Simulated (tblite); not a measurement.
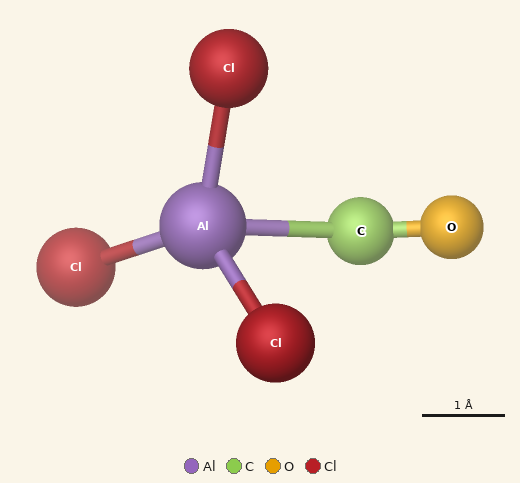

Fig. 1: The input geometry (ball-and-stick view, seen on its broad side). Sticks mark near contacts. Bond lengths as drawn: Al–C 2.13 Å, Al–Cl 2.02 to 2.07 Å and C–O 1.12 Å.

## Geometry relaxation of CAlCl₃O

CAlCl₃O (Al(CO)Cl3), computed with GFN1-xTB, R-SCC (tblite 0.8.0).

The geometry comes from this level: GFN2-xTB.

### What the program printed
```
Step[ FC]     Time          Energy          fmax
BFGSLineSearch:    0[  0] 19:48:42     -572.390722       0.7741
BFGSLineSearch:    1[  2] 19:48:42     -572.452097       0.9444
BFGSLineSearch:    2[  4] 19:48:42     -572.458257       0.4795
BFGSLineSearch:    3[  6] 19:48:42     -572.481107       0.5226
BFGSLineSearch:    4[  7] 19:48:42     -572.514630       0.4252
BFGSLineSearch:    5[  8] 19:48:42     -572.521295       0.2948
BFGSLineSearch:    6[  9] 19:48:42     -572.525392       0.8937
BFGSLineSearch:    7[ 11] 19:48:42     -572.536936       0.5235
BFGSLineSearch:    8[ 13] 19:48:42     -572.545696       1.0669
BFGSLineSearch:    9[ 14] 19:48:42     -572.551058       0.1425
BFGSLineSearch:   10[ 15] 19:48:42     -572.553905       0.1312
BFGSLineSearch:   11[ 16] 19:48:42     -572.555125       0.3767
BFGSLineSearch:   12[ 17] 19:48:42     -572.555862       0.1216
BFGSLineSearch:   13[ 20] 19:48:42     -572.556812       0.0899
BFGSLineSearch:   14[ 21] 19:48:42     -572.556949       0.0319
converged: True after 14 steps
Potential energy: -21.041080 Eh
Dipole: 3.4301 D
Al1 +0.2887
C2 +0.4436
O3 -0.2074
Cl4 -0.1713
Cl5 -0.1821
Cl6 -0.1715
Final positions (angstrom):
Al    -0.109156    -0.044590    -0.734524
C      0.071979     0.324922     1.418711
O      0.383122     0.116042     2.470129
Cl     1.931488    -0.195173    -1.107798
Cl    -1.102771     1.622280    -1.470313
Cl    -1.174662    -1.823482    -0.576206
largest displacement 0.4162 angstrom
```

### Trajectory as extended XYZ (Å, eV, eV/Å), 15 frames, from step=0 to step=14
```
6
Properties=species:S:1:pos:R:3:forces:R:3 step=0 energy=-572.39072
Al   -0.2255    0.0382   -0.7601    0.3893  -0.2645   0.4016
C     0.1205    0.2680    1.3247   -0.3478   0.3652   0.3000
O     0.5697   -0.0709    2.2944    0.0994  -0.0737   0.0640
Cl    1.8416   -0.0821   -0.7175    0.6714  -0.0384  -0.3460
Cl   -1.1135    1.5834   -1.7138   -0.3752   0.5947  -0.3237
Cl   -1.1928   -1.7365   -0.4278   -0.4371  -0.5833  -0.0959
6
Properties=species:S:1:pos:R:3:forces:R:3 step=1 energy=-572.45210
Al   -0.2051    0.0243   -0.7391   -0.1210   0.1573  -0.1261
C     0.1023    0.2871    1.3404    0.1160  -0.0130   0.9372
O     0.5749   -0.0748    2.2977   -0.3053   0.2360  -0.6318
Cl    1.8767   -0.0841   -0.7356    0.2390  -0.0190  -0.2846
Cl   -1.1332    1.6144   -1.7307    0.1690  -0.3297   0.2531
Cl   -1.2157   -1.7670   -0.4328   -0.0977  -0.0316  -0.1478
6
Properties=species:S:1:pos:R:3:forces:R:3 step=2 energy=-572.45826
Al   -0.2041    0.0241   -0.7381   -0.1031   0.1338  -0.1188
C     0.1014    0.2886    1.3474   -0.3191   0.3086   0.0254
O     0.5736   -0.0737    2.2943    0.1289  -0.0939   0.2647
Cl    1.8811   -0.0844   -0.7388    0.1744  -0.0173  -0.2860
Cl   -1.1338    1.6152   -1.7306    0.1834  -0.3524   0.2686
Cl   -1.2182   -1.7698   -0.4341   -0.0645   0.0211  -0.1539
6
Properties=species:S:1:pos:R:3:forces:R:3 step=3 energy=-572.48111
Al   -0.2053    0.0301   -0.7401    0.3337  -0.3768   0.1407
C     0.0784    0.3134    1.3725    0.0088   0.0245   0.2866
O     0.5771   -0.0761    2.2989   -0.1396   0.1114  -0.1407
Cl    1.9085   -0.0865   -0.7677   -0.3117   0.0094  -0.2051
Cl   -1.1266    1.5989   -1.7158    0.0047  -0.0351   0.0695
Cl   -1.2320   -1.7799   -0.4478    0.1041   0.2666  -0.1510
6
Properties=species:S:1:pos:R:3:forces:R:3 step=4 energy=-572.51463
Al   -0.1726   -0.0006   -0.7280    0.0919   0.0487   0.0475
C     0.0413    0.3539    1.4174    0.2085  -0.1773   0.2700
O     0.5757   -0.0740    2.3071   -0.2713   0.2250  -0.2379
Cl    1.9119   -0.0883   -0.8257   -0.0575  -0.0306  -0.1169
Cl   -1.1171    1.5748   -1.6899    0.0251  -0.0331   0.0813
Cl   -1.2392   -1.7659   -0.4808    0.0032  -0.0328  -0.0440
6
Properties=species:S:1:pos:R:3:forces:R:3 step=5 energy=-572.52130
Al   -0.1535   -0.0015   -0.7186   -0.1988  -0.1183   0.0631
C     0.0351    0.3604    1.4277   -0.0946   0.0528  -0.2648
O     0.5620   -0.0611    2.3178    0.0481  -0.0250   0.2897
Cl    1.9117   -0.0927   -0.8581    0.1582  -0.0505  -0.0949
Cl   -1.1118    1.5645   -1.6730   -0.0159   0.0545   0.0385
Cl   -1.2435   -1.7695   -0.4959    0.1031   0.0865  -0.0316
6
Properties=species:S:1:pos:R:3:forces:R:3 step=6 energy=-572.52539
Al   -0.1513   -0.0159   -0.7014    0.1862   0.1592  -0.0755
C     0.0293    0.3651    1.4363   -0.3466   0.2640  -0.7668
O     0.5403   -0.0407    2.3363    0.3354  -0.2498   0.7899
Cl    1.9273   -0.1028   -0.9046   -0.1206  -0.0457  -0.0162
Cl   -1.1077    1.5586   -1.6502   -0.0116   0.0628   0.0452
Cl   -1.2380   -1.7644   -0.5164   -0.0429  -0.1906   0.0233
6
Properties=species:S:1:pos:R:3:forces:R:3 step=7 energy=-572.53694
Al   -0.1396   -0.0083   -0.7027   -0.0953  -0.1334  -0.0559
C     0.0336    0.3603    1.4260    0.2553  -0.2078   0.4070
O     0.5197   -0.0211    2.3629   -0.2665   0.2229  -0.3666
Cl    1.9238   -0.1197   -0.9346    0.0231  -0.0361  -0.0178
Cl   -1.1083    1.5704   -1.6275   -0.0211   0.0690   0.0307
Cl   -1.2292   -1.7815   -0.5241    0.1044   0.0855   0.0025
6
Properties=species:S:1:pos:R:3:forces:R:3 step=8 energy=-572.54570
Al   -0.1316   -0.0228   -0.7130    0.0112   0.1031  -0.1048
C     0.0474    0.3449    1.4191    0.4059  -0.2904   0.9430
O     0.4679    0.0301    2.4151   -0.4121   0.3143  -0.9098
Cl    1.9260   -0.1531   -0.9997    0.0018  -0.0105  -0.0024
Cl   -1.1095    1.5933   -1.5788    0.0288  -0.0295   0.0620
Cl   -1.2003   -1.7923   -0.5427   -0.0356  -0.0869   0.0121
6
Properties=species:S:1:pos:R:3:forces:R:3 step=9 energy=-572.55106
Al   -0.1281   -0.0282   -0.7202    0.0370   0.1290  -0.0478
C     0.0432    0.3498    1.4311    0.0233  -0.0194  -0.0577
O     0.4624    0.0362    2.4180   -0.0205   0.0244   0.0409
Cl    1.9287   -0.1587   -1.0144   -0.0185  -0.0071   0.0042
Cl   -1.1087    1.5958   -1.5670    0.0244  -0.0232   0.0486
Cl   -1.1975   -1.7950   -0.5476   -0.0457  -0.1037   0.0118
6
Properties=species:S:1:pos:R:3:forces:R:3 step=10 energy=-572.55390
Al   -0.1223   -0.0294   -0.7272    0.0105   0.0181  -0.0068
C     0.0478    0.3456    1.4308    0.0723  -0.0570   0.0690
O     0.4411    0.0575    2.4370   -0.0666   0.0554  -0.0986
Cl    1.9302   -0.1726   -1.0425   -0.0215   0.0051   0.0070
Cl   -1.1079    1.6047   -1.5427    0.0115  -0.0090   0.0269
Cl   -1.1889   -1.8057   -0.5555   -0.0061  -0.0125   0.0025
6
Properties=species:S:1:pos:R:3:forces:R:3 step=11 energy=-572.55512
Al   -0.1171   -0.0334   -0.7351   -0.0006  -0.0202   0.0209
C     0.0558    0.3380    1.4277    0.1415  -0.1024   0.3067
O     0.4157    0.0831    2.4570   -0.1351   0.0987  -0.3376
Cl    1.9301   -0.1876   -1.0722   -0.0062   0.0163   0.0024
Cl   -1.1067    1.6155   -1.5136    0.0065  -0.0121   0.0117
Cl   -1.1778   -1.8157   -0.5637   -0.0062   0.0196  -0.0041
6
Properties=species:S:1:pos:R:3:forces:R:3 step=12 energy=-572.55586
Al   -0.1164   -0.0342   -0.7354   -0.0038  -0.0406   0.0283
C     0.0579    0.3364    1.4264    0.0575  -0.0440   0.0799
O     0.4118    0.0870    2.4568   -0.0512   0.0398  -0.1029
Cl    1.9298   -0.1884   -1.0758    0.0031   0.0144  -0.0008
Cl   -1.1058    1.6165   -1.5073   -0.0041   0.0019   0.0014
Cl   -1.1773   -1.8173   -0.5648   -0.0015   0.0286  -0.0060
6
Properties=species:S:1:pos:R:3:forces:R:3 step=13 energy=-572.55681
Al   -0.1097   -0.0437   -0.7346    0.0224  -0.0052  -0.0064
C     0.0699    0.3265    1.4194    0.0373  -0.0270   0.0772
O     0.3827    0.1162    2.4709   -0.0261   0.0203  -0.0630
Cl    1.9317   -0.1977   -1.1096   -0.0127   0.0126   0.0039
Cl   -1.1025    1.6234   -1.4698   -0.0051  -0.0062  -0.0090
Cl   -1.1722   -1.8247   -0.5763   -0.0158   0.0054  -0.0027
6
Properties=species:S:1:pos:R:3:forces:R:3 step=14 energy=-572.55695
Al   -0.1092   -0.0446   -0.7345    0.0020   0.0053  -0.0057
C     0.0720    0.3249    1.4187    0.0049  -0.0054  -0.0135
O     0.3831    0.1160    2.4701    0.0034   0.0008   0.0317
Cl    1.9315   -0.1952   -1.1078    0.0064   0.0063  -0.0020
Cl   -1.1028    1.6223   -1.4703   -0.0035  -0.0071  -0.0073
Cl   -1.1747   -1.8235   -0.5762   -0.0133   0.0001  -0.0032
```

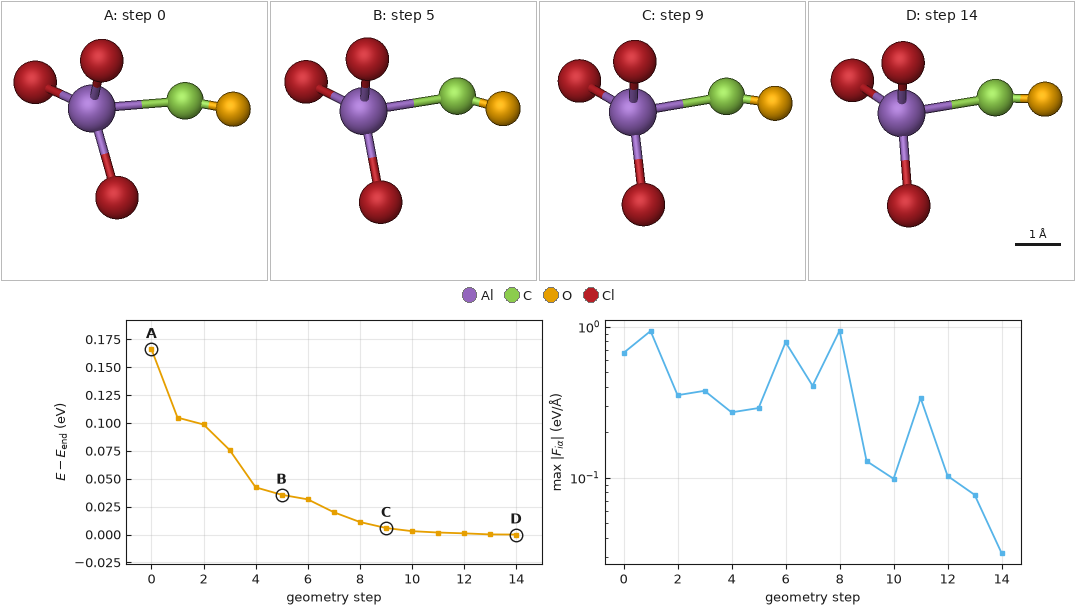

Fig. 2: Frames of the relaxation (ball-and-stick view, seen at a tilt) above the curves, on which the letters mark them (steps are counted from 0).

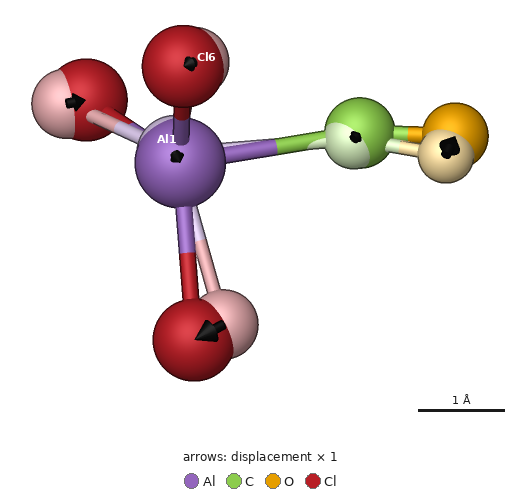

Fig. 3: Start (faint) and end (solid) with the displacements as black arrows, at true length (ball-and-stick view, seen at a tilt). The two geometries are laid on each other by the best rigid fit. After 14 geometry steps the energy has fallen by 0.166 eV. Largest force component: 0.67 eV/Å at the start, 0.032 eV/Å at the end. The atom that moves furthest after the best rigid fit is Cl4 (0.41 Å). Largest moves by element: Cl 0.41 Å, O 0.33 Å, Al 0.15 Å, C 0.12 Å. Among the contacts that change: Al1–C2 2.126 → 2.192 Å, Al1–Cl5 2.021 → 2.075 Å, Al1–Cl6 2.048 → 2.080 Å, Al1–Cl4 2.071 → 2.080 Å. Among the angles that change: C2–Al1–Cl4 79.8° → 96.2°, C2–Al1–Cl5 116.8° → 104.6°, C2–Al1–Cl6 90.7° → 96.4°. (Atoms are counted from 1 in the order of the input.)

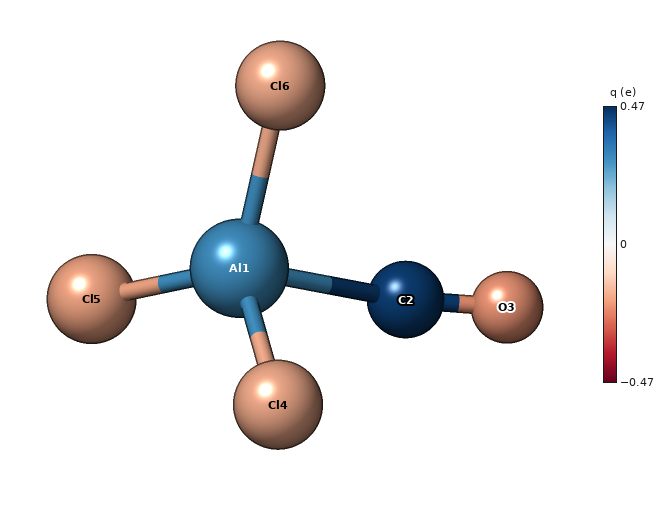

Fig. 4: Mulliken charges, as the colour of each atom (ball-and-stick view, seen at a tilt; atoms are numbered from 1 in the order of the input). By element: Al +0.29, C +0.44, O −0.21 and Cl −0.18 to −0.17 e.

The run was set up as follows.

### Input file (calc.py)
```python
import json
import numpy as np
from ase.io import read
from tblite.ase import TBLite
from ase.units import Hartree
from ase.units import Debye
from ase.optimize import BFGSLineSearch

system = read("geom.xyz")
start = system.get_positions()

system.calc = TBLite(method="GFN1-xTB", charge=0, verbosity=0)
opt = BFGSLineSearch(system, trajectory="opt.traj", logfile="-")
done = opt.run(fmax=0.05, steps=300)
print("converged:", done, "after", opt.nsteps, "steps")
print(f"Potential energy: {system.get_potential_energy() / Hartree:.6f} Eh")
print(f"Dipole: {np.linalg.norm(system.get_dipole_moment()) / Debye:.4f} D")
for a, q in zip(system, system.get_charges()):
    print(f"{a.symbol}{a.index + 1} {q:+.4f}")
print("Final positions (angstrom):")
for a in system:
    print(f"{a.symbol:<2} {a.x:12.6f} {a.y:12.6f} {a.z:12.6f}")
print(f"largest displacement {np.linalg.norm(system.positions - start, axis=1).max():.4f} angstrom")
json.dump(dict(energy=system.get_potential_energy(), forces=system.get_forces().tolist(), dipole=system.get_dipole_moment().tolist(), charges=system.get_charges().tolist(),
               symbols=system.get_chemical_symbols(), start=start.tolist(), final=system.positions.tolist(), success=bool(done)), open("results.json", "w"))
```

### File geom.xyz
```
6

Al    -0.225450     0.038150    -0.760120
C      0.120520     0.267970     1.324740
O      0.569730    -0.070910     2.294390
Cl     1.841550    -0.082100    -0.717470
Cl    -1.113530     1.583350    -1.713760
Cl    -1.192820    -1.736460    -0.427780
```

Launch command:
```bash
python calc.py
```

### Key numbers

```tsv
quantity	value
outcome	converged
total energy	−21.041080 hartree
largest force	0.032 eV/Å
dipole moment	3.43 D
hardware	1 thread of Intel Xeon @ 2.50GHz (Skylake/Cascade Lake), 189 GiB of memory available, shared host
wall time	1.7 s
peak memory	0.11 GiB
```

### Remarks

Settings chosen away from the usual ones: optimiser.
